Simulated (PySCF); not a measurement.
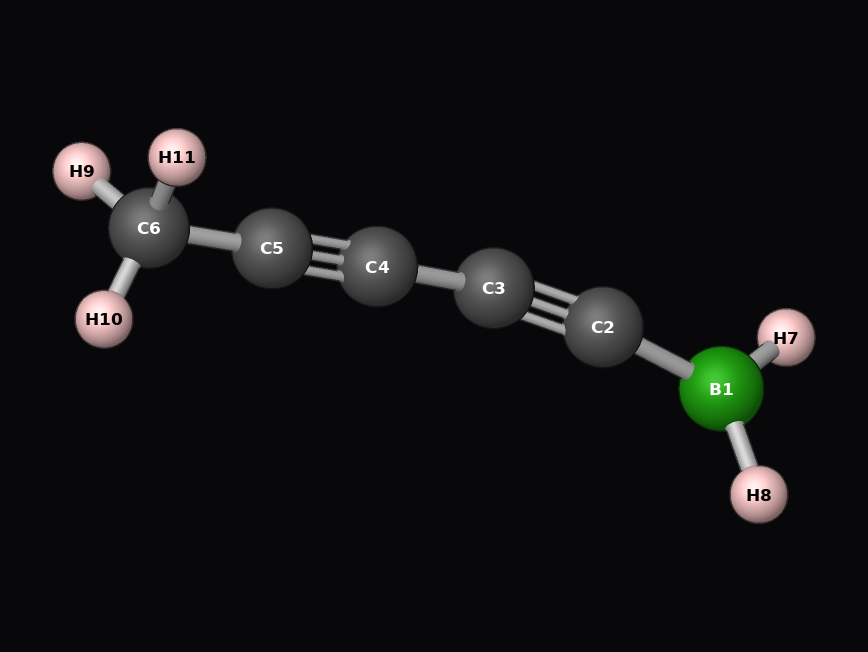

The questions are on isotropic NMR shieldings of the H atoms. Geometry: a distorted geometry made from a computed GFN2-xTB structure, not a minimum. Properties computed with GIAO PBE0/pcSseg-1 NMR shielding, non-relativistic, gas phase (PySCF 2.14.0).

**Which H atom is the most shielded (lowest chemical shift)?**

H10 (29.46 ppm).

**Which H atom is the least shielded (highest chemical shift)?**

H7 (24.32 ppm).

**How wide is the range of H shifts?**

5.14 ppm.

List the isotropic NMR shieldings of the H atoms.

```
atom  σ (ppm)
  H7    24.32
  H8    24.45
  H9    29.31
 H10    29.46
 H11    27.81
```

Time and hardware: the PBE0/pcSseg-1 NMR shielding run behind this (11 atoms in its input) took 9.1 s on one thread (processor not recorded).
